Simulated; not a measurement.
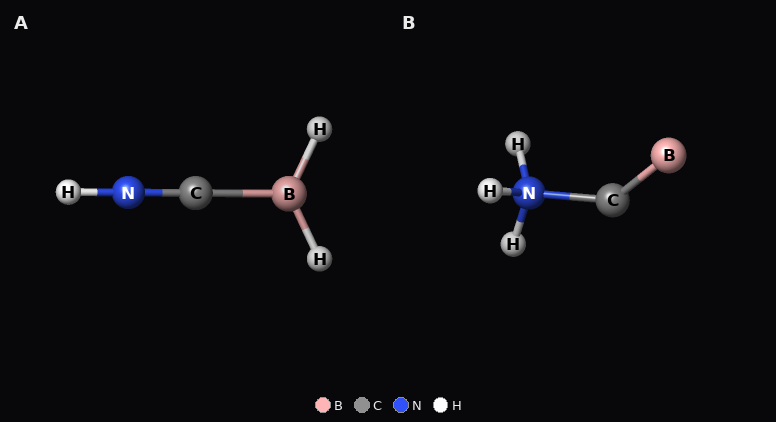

2 stationary structures of one formula. The species has charge +1 and is a spin singlet. Geometries: PBE0-D4/def2-TZVP. Electronic energies: RHF-CCSD(T) (frozen core)/def2-TZVPP, without zero-point energy. No frequency run is at hand to confirm each as a minimum.

### How are they related?

They are constitutional isomers of CH3BN(+): A `B[C+]=N`, B `B#C[NH3+]`.

### Which structure is the most stable?

A is lowest (C2v); B lies 4.585 eV above it (Cs).

Give E(B) − E(A) in eV at these levels too: PBE0-D4/def2-TZVPP; PBE-D4/def2-TZVPP; B3LYP-D4/def2-TZVPP; ωB97M-V/def2-TZVPP; r2SCAN-D4/def2-TZVPP; RHF-CCSD(T) (frozen core)/def2-TZVPP; PBE0-D4/def2-TZVP.

```tsv
level	E(B) − E(A) (eV)
PBE0-D4/def2-TZVPP	+5.101
PBE-D4/def2-TZVPP	+4.809
B3LYP-D4/def2-TZVPP	+5.220
ωB97M-V/def2-TZVPP	+5.273
r2SCAN-D4/def2-TZVPP	+5.085
RHF-CCSD(T) (frozen core)/def2-TZVPP	+4.585
PBE0-D4/def2-TZVP	+5.136
```

Cost: 14 timed runs behind this (inputs of 6 atoms) took 0.5 to 30 s of wall time each (median 1.5 s), on 2 threads of AMD EPYC 7B13 or Intel Xeon Platinum 8581C. The hosts were shared, so the times are rough. The program was a development build.
